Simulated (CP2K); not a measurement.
# C4H6BCl (SMILES C=C=C(C)BCl) at PM6

What is the energy difference between two shapes of C4H6BCl at PM6? 

Program for the calculation: CP2K 2026.2.

2 further runs of the same task are left out: 2 set aside as unsound or not needed.

### Step 1. The structure to begin with

C4H6BCl has 12 atoms, charge 0, and is taken as a singlet. SMILES: `C=C=C(C)BCl`. Geometry: relaxed at PBE0-D4/def2-TZVP. This is one conformer, not always the lowest.

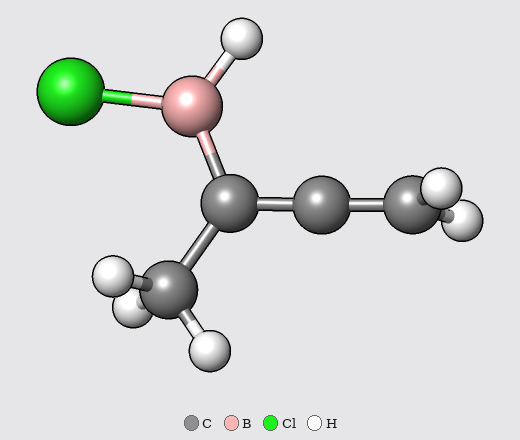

Viewed from a chosen angle; carbon grey, boron pink, chlorine green, hydrogen white.

### Step 2. Energy and gradient at PM6

Contents of molecule.inp:

```
&force_eval
   method QUICKSTEP
   &dft
      charge 0
      multiplicity 1
      &qs
         method PM6
         eps_default 1.0E-10
         &se
            &coulomb
               cutoff [angstrom] 50
               rc_range [angstrom] 0
            &end coulomb
            &exchange
               cutoff [angstrom] 50
               rc_range [angstrom] 0
            &end exchange
         &end se
      &end qs
      &poisson
         periodic NONE
         poisson_solver ANALYTIC
      &end poisson
      &scf
         scf_guess ATOMIC
         eps_scf 1.0E-07
         max_scf 40
         &ot ON
            minimizer CG
            preconditioner FULL_SINGLE_INVERSE
         &end ot
         &outer_scf
            eps_scf 1.0E-07
            max_scf 5
         &end outer_scf
      &end scf
      &print
         &moments
            periodic F
            reference COM
            max_moment 1
         &end moments
         &mo_cubes
            nlumo 3
            nhomo -1
            write_cube F
         &end mo_cubes
         &hirshfeld OFF
         &end hirshfeld
      &end print
   &end dft
   &subsys
      &cell
         abc [angstrom] 13.1 14.8 14.6
         periodic NONE
      &end cell
      &coord
         UNIT bohr
         C      1.1489535    -2.6146251    -3.3487837
         C      0.5015333    -1.1476307    -1.4962851
         C     -0.1848152     0.3711422     0.3469537
         C      0.6787896    -0.0164406     3.0311207
         B     -1.9201507     2.5363904    -0.4839589
         Cl    -3.0139242     4.7354647     1.7427054
         H      0.0228657    -4.2558522    -3.8421912
         H      2.8336443    -2.2402703    -4.4561632
         H      1.6990528     1.6470853     3.7049970
         H      1.9061667    -1.6614472     3.2030858
         H     -0.9461859    -0.2670183     4.2798517
         H     -2.5800431     2.8090779    -2.6170817
      &end coord
      &topology
         &center_coordinates
         &end center_coordinates
      &end topology
   &end subsys
   &print
      &forces ON
      &end forces
   &end print
&end force_eval

&global
   project_name molecule
   run_type ENERGY_FORCE
   print_level MEDIUM
&end global
```

Started as:

```bash
$ OMP_NUM_THREADS=1 cp2k.psmp molecule.inp > molecule.out
```

The log of the run, shortened:

```text
CP2K| version string:                                       CP2K version 2026.2
[...]
 GLOBAL| Method name                                                        CP2K
[...]
 GLOBAL| Run type                                                   ENERGY_FORCE
[...]
                             - Atoms:                                         12
[...]
                             - Spherical basis functions:                     35
[...]
 Number of electrons:                                                         32
[...]
     1 OT CG       0.80E-01    0.0     0.23269875       -25.3857826625 -2.54E+01
[...]
    18 OT CG       0.36E+00    0.0     0.00000006       -32.3786395513 -1.25E-12
  *** SCF run converged in    18 steps ***
  Core-core repulsion energy [eV]:                           2318.87811517889804
  Core Hamiltonian energy [eV]:                             -1387.63469115513180
  Two-electron integral energy [eV]:                        -3624.62202721632684
  Electronic energy [eV]:                                   -3199.94570476329500
  Total energy [eV]:                                         -881.06758958439707
  Atomic reference energy [eV]:                               881.07386478714307
  Heat of formation [kcal/mol]:                                 0.14470962454315
[...]
 SE_DIPOLE| Moment [Debye]         -0.92373570       1.50735387       0.71868245
 SE_DIPOLE| Derivative [a.u.]       0.00000000       0.00000000       0.00000000
 *** WARNING in qs_scf_post_se.F:140 :: Printing of MO cube files not ***
 *** implemented for Semi-Empirical method.                           ***
 ENERGY| Total FORCE_EVAL ( QS ) energy [hartree]            -32.378639551333315
 FORCES| Atomic forces [hartree/bohr]
 FORCES|   Atom     x               y               z               |f|
 FORCES|      1 -4.94000551E-04  8.87316817E-04  8.11642381E-04   1.30005040E-03
 FORCES|      2 -4.47838701E-03  8.91805308E-03  8.69614522E-03   1.32367127E-02
 FORCES|      3  8.93079250E-03 -1.01728607E-02  7.72827322E-03   1.55875706E-02
 FORCES|      4 -7.58148010E-03  5.70085315E-03 -1.59472811E-02   1.85551702E-02
 FORCES|      5 -2.90480848E-03  2.72578629E-03 -4.46943228E-03   5.98695650E-03
 FORCES|      6  1.70753669E-03 -1.80752023E-03  1.88803057E-03   3.12209391E-03
 FORCES|      7  3.51681578E-03 -6.62376159E-04 -3.54998135E-03   5.04074429E-03
 FORCES|      8 -1.34724709E-03 -4.15933266E-03 -2.49807556E-03   5.03542495E-03
 FORCES|      9  2.43940441E-03  2.45627675E-03  1.30823121E-03   3.70073753E-03
 FORCES|     10  2.21862887E-03 -2.39790519E-03  2.17808511E-03   3.92636195E-03
 FORCES|     11 -2.56083467E-03 -1.15464057E-03  2.37431430E-03   3.67810242E-03
 FORCES|     12  5.53579637E-04 -3.33650539E-04  1.48004825E-03   1.61502815E-03
 FORCES| Sum     7.49400542E-16 -1.05471187E-15  2.49800181E-16
[...]
```

It took 0.95 s on 1 thread of Arm Neoverse V1, shared host.

### Step 3. The distorted shape, same level

Contents of gas.inp:

```
&GLOBAL
    PROJECT_NAME gas
    RUN_TYPE ENERGY_FORCE
    PRINT_LEVEL MEDIUM
&END GLOBAL

&FORCE_EVAL
    METHOD QS
    &DFT
        CHARGE 0
        MULTIPLICITY 1
        &QS
            METHOD PM6
            EPS_DEFAULT 1.0E-10
            &SE
                &COULOMB
                    CUTOFF [angstrom] 50
                    RC_RANGE [angstrom] 0
                &END COULOMB
                &EXCHANGE
                    CUTOFF [angstrom] 50
                    RC_RANGE [angstrom] 0
                &END EXCHANGE
            &END SE
        &END QS
        &POISSON
            PERIODIC NONE
            POISSON_SOLVER ANALYTIC
        &END POISSON
        &SCF
            SCF_GUESS ATOMIC
            EPS_SCF 1.0E-07
            MAX_SCF 40
            &OT ON
                MINIMIZER CG
                PRECONDITIONER FULL_SINGLE_INVERSE
            &END OT
            &OUTER_SCF
                EPS_SCF 1.0E-07
                MAX_SCF 5
            &END OUTER_SCF
        &END SCF
        &PRINT
            &MOMENTS
                PERIODIC F
                REFERENCE COM
                MAX_MOMENT 1
            &END MOMENTS
            &MO_CUBES
                NLUMO 3
                NHOMO -1
                WRITE_CUBE F
            &END MO_CUBES
            &HIRSHFELD OFF
            &END HIRSHFELD
        &END PRINT
    &END DFT
    &SUBSYS
        &CELL
            ABC [angstrom] 13 14.7 14.6
            PERIODIC NONE
        &END CELL
        &COORD
            UNIT bohr
            C      0.9472592    -2.6252737    -3.3968753
            C      0.6494592    -1.1158323    -1.5043108
            C     -0.1266608     0.3474337     0.3821140
            C      0.5201471     0.2439674     2.9415779
            B     -1.8027515     2.7109520    -0.4887285
            Cl    -2.8171924     4.6890322     1.6450425
            H     -0.2463957    -4.1309356    -3.8061881
            H      2.9177088    -2.3283599    -4.5506457
            H      1.5715851     1.4210816     3.8043381
            H      1.8784634    -1.3546993     3.2928667
            H     -0.8816668    -0.2838954     4.2334873
            H     -2.6317006     2.7424310    -2.3669443
        &END COORD
        &TOPOLOGY
            &CENTER_COORDINATES
            &END CENTER_COORDINATES
        &END TOPOLOGY
    &END SUBSYS
    &PRINT
        &FORCES ON
        &END FORCES
    &END PRINT
&END FORCE_EVAL
```

Started as:

```bash
$ OMP_NUM_THREADS=1 cp2k.psmp gas.inp > gas.out
```

The log of the run, shortened:

```text
CP2K| version string:                                       CP2K version 2026.2
[...]
 GLOBAL| Method name                                                        CP2K
[...]
 GLOBAL| Run type                                                   ENERGY_FORCE
[...]
                             - Atoms:                                         12
[...]
                             - Spherical basis functions:                     35
[...]
 Number of electrons:                                                         32
[...]
     1 OT CG       0.80E-01    0.0     0.23469196       -25.2508916198 -2.53E+01
[...]
    18 OT CG       0.31E+00    0.0     0.00000008       -32.3229326509 -3.35E-12
  *** SCF run converged in    18 steps ***
  Core-core repulsion energy [eV]:                           2357.90166267251743
  Core Hamiltonian energy [eV]:                             -1387.29808618075617
  Two-electron integral energy [eV]:                        -3700.31060845022603
  Electronic energy [eV]:                                   -3237.45339040586896
  Total energy [eV]:                                         -879.55172773335175
  Atomic reference energy [eV]:                               881.07386478714307
  Heat of formation [kcal/mol]:                                35.10131711672926
[...]
 SE_DIPOLE| Moment [Debye]         -0.98889104       0.80624749      -0.23818450
 SE_DIPOLE| Derivative [a.u.]       0.00000000       0.00000000       0.00000000
 *** WARNING in qs_scf_post_se.F:140 :: Printing of MO cube files not ***
 *** implemented for Semi-Empirical method.                           ***
 ENERGY| Total FORCE_EVAL ( QS ) energy [hartree]            -32.322932650904136
[...]
```

Run time: 0.95 s. Hardware: 1 thread of Arm Neoverse V1, shared host.

### Step 4. Summary of results

At PM6:

| quantity | value |
| --- | --- |
| first shape: total energy | -32.37864 Eh |
| first shape: dipole moment | 1.91 D |
| first shape: heat of formation at this unrelaxed shape | 0.1 kcal/mol |
| first shape: largest force on an atom | 0.954 eV/Å |
| distorted shape: total energy | -32.32293 Eh |
| distorted shape: dipole moment | 1.30 D |
| distorted shape: heat of formation at this unrelaxed shape | 35.1 kcal/mol |
| distorted shape: largest force on an atom | 4.807 eV/Å |
| energy change with the atoms displaced | 1.516 eV |

With the atoms displaced the energy rises by 1.52 eV (35 kcal/mol). The first shape isn't relaxed at this level, so the change isn't measured from a minimum. The largest force (first shape) is 0.95 eV/Å: the shape isn't a stationary point for this species at this level.
